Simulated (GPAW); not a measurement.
# Deformation density of Cu₂O

Cu₂O (space group Pn3̄m, No. 224); a = 4.327 Å. The map shows the electron density less that of free, spherical, neutral atoms set at the same places, in a plane through a Cu atom and its nearest O neighbour. It comes from a density by PBE in GPAW (a 550 eV cutoff and 5 × 5 × 5 k-points). The cell and the atoms were relaxed with PBE first. Red marks more electrons than in the free atoms, blue fewer; grey discs hide the 0.65 Å about each nucleus in or near the plane.

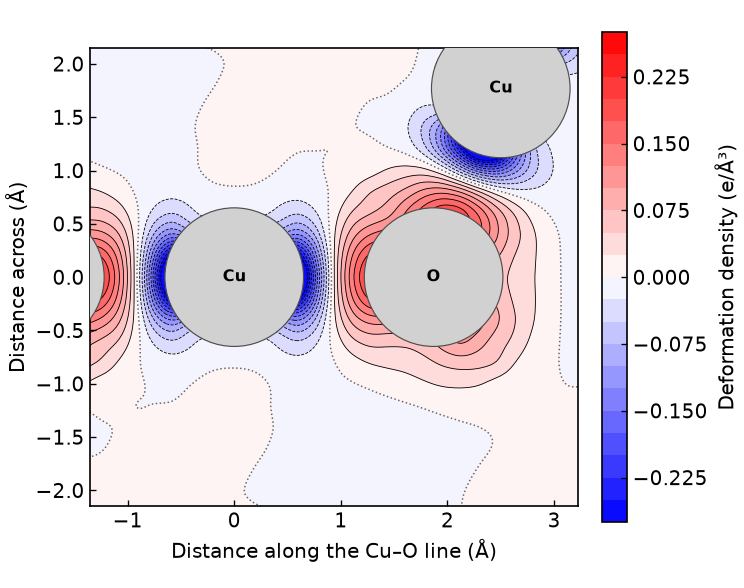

Cu and O are 1.87 Å apart. Halfway between them the deformation density is 0.037 e/Å³. Counted over the region closer to an atom than to any other, the charges are O −0.39 e and Cu +0.20 e (positive where electrons were lost). Charges counted in this way are much smaller than oxidation numbers.

Unless a measurement is named, the values are calculated.

Measured cost: 24 s on 8 MPI ranks of Arm Neoverse N1, shared host (GPAW, SCF and density, PBE, Cu2O, 6 atoms, k-mesh 5×5×5, cutoff 550 eV).
